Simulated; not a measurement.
## Single-point calculation, with input and output: SnO₂

- system: SnO₂ (slab, 6 atoms in the cell)
- method: DFT PBE+D3(BJ), scalar-relativistic, plane waves, PAW, PAW set soft_1, no spin polarisation

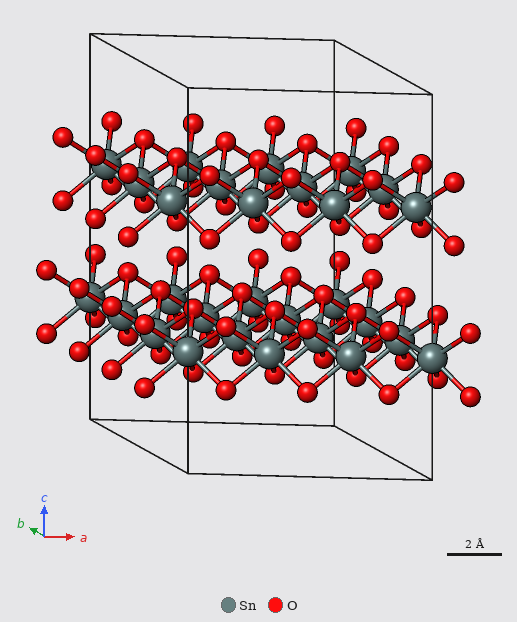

The input geometry (ball-and-stick view of the 3 × 3 repeat of the cell, with the vacuum cut short, seen slightly off an axis; bonded neighbours outside the cell are drawn too). An atom can appear more than once, as a periodic image.

### Input
```yaml
crystal:
  lattice:
    - [3.0899080358, 0.0, 0.0]
    - [-1.5449540179, 2.6759388543, 0.0]
    - [0.0, 0.0, 22.4214626176]
  atoms:
    - { symbol: Sn, position: [0.0, 0.0, 0.2555750154] }
    - { symbol: O, position: [0.3333333333, 0.6666666667, 0.3104494755] }
    - { symbol: O, position: [0.3333333333, 0.6666666667, 0.2007005554] }
    - { symbol: Sn, position: [0.0, 0.5, 0.5013543119] }
    - { symbol: O, position: [0.3333333333, 1.1666666667, 0.556228772] }
    - { symbol: O, position: [0.3333333333, 1.1666666667, 0.4464798519] }
basis:
  ecutwfc: 420
kpoints:
  mp_grid: { grid: [9, 9, 1] }
hamiltonian:
  xc: pbe
  pseudopotentials: { kind: paw, paw: { folder: soft_1 } }
  dispersion: d3bj
scf:
  occupations: { method: gaussian, width: 0.05 }
output:
  forces: true
  eigenvalues: true
efield:
  axis: 3
  dipole_correction: true
  ramp_width: 0.04
```

Run as:
```bash
dft run input.yaml --threads 1 --pin off --max-ram 3072MiB --backend cpu --events-out ev --progress --plain --runs-dir out
```

### What the program printed
```
Engine: dft, aarch64-unknown-linux-gnu
Pseudopotentials: kind: paw
Pseudopotential: Sn, paw, valence charge 14, recommended cutoff 420 eV (normal), [file]
Pseudopotential: O, paw, valence charge 6, recommended cutoff 420 eV (normal), [file]
Functional definition: PBE
  parameter kappa = 0.804
  parameter beta = 0.06672455060314922
  exchange = pbe_x(kappa = kappa, mu = beta*pi^2/3)
  correlation = pbe_c(beta = beta)
Crystal: 6 atoms, lattice volume = 185.390 Å³
Basis set: ecut = 420 eV, 3615 PW (Γ), exchange–correlation on 48×48×300 points (8 copies of the dense FFT grid, shifted against one another)
Bands: 32, of which v1, the nominal top of the filled ones, is band 26 counted from 1 (25 counted from 0)
Symmetry: 2 space group operations
k-points: 25 of 81 (time reversal used)
Non-local potential: Sn, projectors of the file, l = 0: 2, l = 1: 2, l = 2: 2, l = 3: 1
Non-local potential: O, projectors of the file, l = 0: 2, l = 1: 2, l = 2: 1
PAW form: soft (Blöchl's): semilocal exchange-correlation on the pseudo side does not see the compensation charge
PAW one-centre angular grid: Sn, 590 points (default); XC on 64 Gauss nodes
PAW one-centre angular grid: O, 110 points (default); XC on 64 Gauss nodes
Initial density: superposition of atomic densities (neutral atoms: chi_scale 0, normalization atom)
Initial wavefunctions: pseudopotential atomic-orbital guess
Functional: x = pbe(κ = 0.804, μ = 0.2195149727645171), c = pbe(β = 0.06672455060314922)
SCF iter   1: F=—  HF=-14321.026114 eV  |F-HF|=—  |Δ(HF+E_count)|=         —  Δρ=9.97e-2  dr2=2.23e1  ethr=3.10e-3  p=0.000 e·Å  D=7.81e-8 V/Å  ΔV_dip=-0.00 eV  dr2_dipole=6.65e-8  V_vac-E_F(+/−)=9.52/9.52 eV  ⟨swp⟩=8.2  Hψ=4159  notcnv=0
efield: sawtooth ramp at fractional position 0.8585 (placed from the atoms, in the widest stretch of the axis that holds none; the zero of the levels goes with the place), width 0.0400; the density the first Hamiltonian is built on has a dipole p = 0.000 e·Å; the dipole correction subtracts the counter field D = 7.81e-8 V/Å, which shifts the + side's vacuum level by -0.00 eV against the − side's; the planar-averaged density in the ramp window peaks in size at 1.9e-6 e/Å³
preconditioner: auto → none  [insulator: Δε(μ)=2.327 eV  Ē_g=17.764 eV  σ=0.050 eV  W_gap=1.00  n_scr=14 (ndim 8)  ℏωp=19.7 eV  f_vac=0.534  D(μ)=0.00/eV (n_scr^D=0)  ε∞_Penn≈2.2]
SCF iter   2: F=—  HF=-14317.999385 eV  |F-HF|=—  |Δ(HF+E_count)|=    3.03e0  Δρ=8.50e-2  dr2=1.10e1  ethr=3.10e-3  p=0.000 e·Å  D=1.80e-4 V/Å  ΔV_dip=-0.00 eV  dr2_dipole=7.42e-6  V_vac-E_F(+/−)=7.71/7.71 eV  ⟨swp⟩=4.2  Hψ=2494  notcnv=0  defer=49
preconditioner: auto → LDOS  [insulator: Δε(μ)=0.446 eV  Ē_g=18.146 eV  σ=0.050 eV  W_gap=0.74  n_scr=14 (ndim 8)  ℏωp=19.7 eV  f_vac=0.552  D(μ)=2.06/eV (n_scr^D=10)  ε∞_Penn≈2.2  β→1.0]
SCF iter   3: F=—  HF=-14315.179927 eV  |F-HF|=—  |Δ(HF+E_count)|=    2.82e0  Δρ=9.29e-3  dr2=9.94e-2  ethr=3.10e-3  p=-0.000 e·Å  D=-1.47e-4 V/Å  ΔV_dip=0.00 eV  dr2_dipole=1.99e-7  V_vac-E_F(+/−)=8.39/8.39 eV  ⟨swp⟩=4.5  Hψ=2221  notcnv=0  defer=46
SCF iter   4: F=—  HF=-14315.174745 eV  |F-HF|=—  |Δ(HF+E_count)|=   5.18e-3  Δρ=1.59e-3  dr2=5.77e-3  ethr=1.91e-4  p=0.000 e·Å  D=9.09e-5 V/Å  ΔV_dip=-0.00 eV  dr2_dipole=2.47e-7  V_vac-E_F(+/−)=8.22/8.22 eV  ⟨swp⟩=2.4  Hψ=1458  notcnv=0  defer=48
SCF iter   5: F=—  HF=-14315.173210 eV  |F-HF|=—  |Δ(HF+E_count)|=   1.54e-3  Δρ=5.60e-4  dr2=4.67e-4  ethr=1.11e-5  p=-0.001 e·Å  D=-8.07e-4 V/Å  ΔV_dip=0.02 eV  dr2_dipole=2.50e-6  V_vac-E_F(+/−)=8.18/8.16 eV  ⟨swp⟩=3.0  Hψ=1467  notcnv=0  defer=48
SCF iter   6: F=—  HF=-14315.173267 eV  |F-HF|=—  |Δ(HF+E_count)|=   5.65e-5  Δρ=3.46e-4  dr2=2.14e-4  ethr=8.98e-7  p=-0.000 e·Å  D=-1.96e-4 V/Å  ΔV_dip=0.00 eV  dr2_dipole=2.03e-7  V_vac-E_F(+/−)=8.16/8.16 eV  ⟨swp⟩=3.2  Hψ=1554  notcnv=0  defer=48
SCF iter   7: F=—  HF=-14315.173249 eV  |F-HF|=—  |Δ(HF+E_count)|=   1.80e-5  Δρ=1.38e-4  dr2=3.30e-5  ethr=4.11e-7  p=-0.000 e·Å  D=-3.06e-4 V/Å  ΔV_dip=0.01 eV  dr2_dipole=4.38e-7  V_vac-E_F(+/−)=8.17/8.16 eV  ⟨swp⟩=2.2  Hψ=929  notcnv=0  defer=48
SCF iter   8: F=—  HF=-14315.173265 eV  |F-HF|=—  |Δ(HF+E_count)|=   1.67e-5  Δρ=2.88e-5  dr2=2.09e-6  ethr=6.35e-8  p=-0.000 e·Å  D=-3.41e-4 V/Å  ΔV_dip=0.01 eV  dr2_dipole=5.29e-7  V_vac-E_F(+/−)=8.17/8.16 eV  ⟨swp⟩=2.4  Hψ=1187  notcnv=0  defer=48
SCF iter   9: F=—  HF=-14315.173266 eV  |F-HF|=—  |Δ(HF+E_count)|=   3.55e-7  Δρ=1.47e-5  dr2=1.11e-6  ethr=4.03e-9  p=-0.000 e·Å  D=-3.11e-4 V/Å  ΔV_dip=0.01 eV  dr2_dipole=4.41e-7  V_vac-E_F(+/−)=8.17/8.16 eV  ⟨swp⟩=2.2  Hψ=1164  notcnv=0  defer=48
SCF iter  10: F=—  HF=-14315.173266 eV  |F-HF|=—  |Δ(HF+E_count)|=   1.33e-8  Δρ=1.53e-5  dr2=7.57e-7  ethr=2.14e-9  p=-0.000 e·Å  D=-2.24e-4 V/Å  ΔV_dip=0.01 eV  dr2_dipole=2.41e-7  V_vac-E_F(+/−)=8.16/8.16 eV  ⟨swp⟩=2.6  Hψ=1303  notcnv=0  defer=48
SCF iter  11: F=—  HF=-14315.173266 eV  |F-HF|=—  |Δ(HF+E_count)|=   2.46e-8  Δρ=1.06e-5  dr2=3.33e-7  ethr=1.46e-9  p=-0.000 e·Å  D=-1.42e-4 V/Å  ΔV_dip=0.00 eV  dr2_dipole=9.79e-8  V_vac-E_F(+/−)=8.16/8.16 eV  ⟨swp⟩=2.0  Hψ=1277  notcnv=0  defer=48
SCF iter  12: F=-14315.173266 eV  HF=-14315.173266 eV  |F-HF|=7.19e-9  |Δ(HF+E_count)|=   1.48e-7  Δρ=5.88e-6  dr2=6.47e-8  ethr=1.92e-10  p=-0.000 e·Å  D=-2.05e-5 V/Å  ΔV_dip=0.00 eV  dr2_dipole=2.81e-9  V_vac-E_F(+/−)=8.16/8.16 eV  ⟨swp⟩=15.4  Hψ=5213  notcnv=0
SCF 1 converged in 12 iterations: F = -14315.173266 eV  dr2 = 6.47e-8
  greatest PAW one-centre occupation: 0.995 electrons in one spin orbital (limit 2), on the Sn atom at site 3 (counted from 0), in its partial waves of l = 2
```

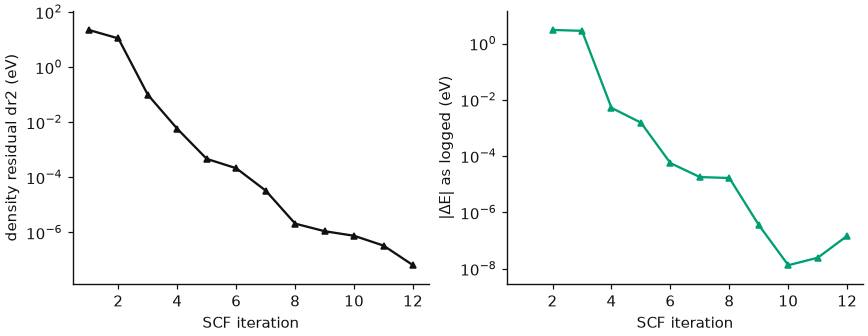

Convergence of the self-consistent field: density residual dr2 and size of the energy change against the SCF iteration. The residual falls at every step.

```
SCF converged after 12 iterations
Free energy (F): -14315.173266 eV
Harris-Foulkes:  -14315.173266 eV  (|F-HF|=7.19e-9)
Internal energy: -14315.173266 eV  (E = F + TS)
E sigma→0 (E₀):  -14315.173266 eV
Fermi energy:    -1.139502 eV
Dipole field:    D = 0.000054 V/Å  (p = 0.000055 e·Å, saw-weighted, corrected)
Work function:   Φ+ = 8.1614 eV   Φ− = 8.1627 eV
Levels:          The Fermi level and band energies are counted from a zero that moves with the ramp; work functions are not
--- Per-component energies (eV) ---
  E_band       = -687.731315
  E_kinetic    = 1007.852004
  E_local      = -37958.179316  (includes V_loc(G=0)·N_el)
  E_nonlocal   = 498.985699
  E_hartree    = 18556.165591
  E_xc         = -535.294175
  E_vxc        = -522.796721  (∫ρ·V_xc dr)
  E_paw        = -9393.681468  (= ΣΔE_a)
  E_vpaw       = -825.924610  (= ΣTr[D̂ρ^β])
  E_aug_tail   = 0.003386  (compensation charges beyond the density's cutoff)
  E_efield     = 0.000000  (sawtooth field / dipole correction)
  E_vefield    = 0.000000  (∫n·V_field dr)
  E_ewald      = 13509.842212
  E_disp       = -0.867200  (pairwise vdW)
  E_smearing   = -0.000000  (= −TS)
  E_closure    = 0.000000  (closes the sum)
  Σ components = -14315.173266   (vs F -14315.173266, Δ=0.00e0)
--- Forces (eV/Å), atoms counted from 1 ---
  atom   1  Sn     0.00289729     0.00167275     0.05047542
  atom   2  O     -0.00336906    -0.00194513     0.01193316
  atom   3  O      0.00047202     0.00027252     0.00833616
  atom   4  Sn     0.00289668     0.00167240    -0.05035087
  atom   5  O      0.00047230     0.00027268    -0.00835835
  atom   6  O     -0.00336889    -0.00194503    -0.01203289
  max |Σ_I F_I| component: 2.63e-6 eV/Å
--- Band table (eV; the first three rows and the last of 25) ---
  k-point 0: bands = ["-22.1972", "-22.1972", "-22.1966", "-22.1966", "-22.1249", "-22.1244", "-21.8629", "-21.8629", "-21.8624", "-21.8623", "-19.9530", "-19.9323", "-18.2555", "-18.2216", "-7.1264", "-7.0083", "-2.8129", "-2.8079", "-2.8016", "-2.7936", "-2.3449", "-2.2623", "-2.2570", "-2.2498", "-2.2405", "-1.9740", "-0.8839", "-0.5825", "4.2270", "4.5017", "6.7212", "6.9315"]
  k-point 1: bands = ["-22.2637", "-22.2632", "-22.1581", "-22.1576", "-22.0683", "-22.0678", "-21.9425", "-21.9419", "-21.8702", "-21.8696", "-19.7990", "-19.7790", "-18.1002", "-18.0680", "-7.1675", "-7.0797", "-3.4970", "-3.4030", "-2.9684", "-2.9680", "-2.7152", "-2.6986", "-2.2748", "-2.2738", "-2.2459", "-1.8871", "-0.1757", "0.0152", "4.8102", "5.0716", "6.9539", "7.1677"]
  k-point 2: bands = ["-22.3847", "-22.3841", "-22.1224", "-22.1216", "-22.0578", "-22.0573", "-21.9696", "-21.9691", "-21.8887", "-21.8881", "-19.3827", "-19.3650", "-17.7210", "-17.6937", "-7.3949", "-7.3792", "-4.4333", "-4.2563", "-3.6477", "-3.6391", "-3.3673", "-3.3668", "-2.3271", "-2.3266", "-2.0356", "-1.7353", "0.8939", "0.9699", "5.9119", "5.9659", "6.0899", "6.3447"]
  k-point 24: bands = ["-22.5471", "-22.5464", "-22.4097", "-22.4085", "-21.9487", "-21.9481", "-21.8969", "-21.8963", "-21.8076", "-21.8070", "-18.3297", "-18.3141", "-16.9631", "-16.9414", "-8.4529", "-8.4294", "-5.1754", "-5.1467", "-5.0476", "-4.9831", "-4.4033", "-4.3184", "-2.6676", "-2.6425", "-1.6122", "-1.4014", "2.6695", "2.7464", "3.0536", "3.1380", "8.2832", "8.3392"]
```

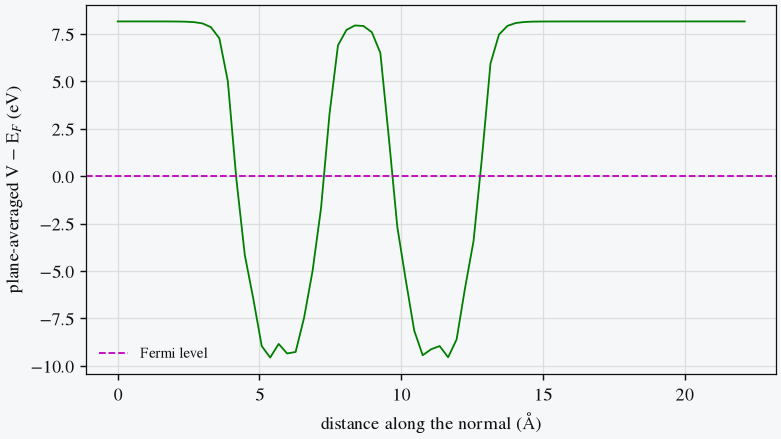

Plane average of the electrostatic potential energy of an electron across the cell, from the Fermi level. The vacuum level lies 8.16 eV above the Fermi level.

### Summary

| quantity | value |
| --- | --- |
| outcome | converged |
| electrons treated | 52 |
| free energy | −14315.1733 eV |
| work function, top face | 8.16 eV |
| work function, bottom face | 8.16 eV |
| Fermi energy | −1.140 eV |
| gap on the k-point mesh | 0.52 eV |
| work function (upper face) | 8.16 eV |
| largest force (length of the vector) | 0.051 eV/Å |
| hardware | 1 thread of Arm Neoverse V1, 24 GiB of memory available, shared host |
| wall time | 21 s |
| peak memory | 0.41 GiB |
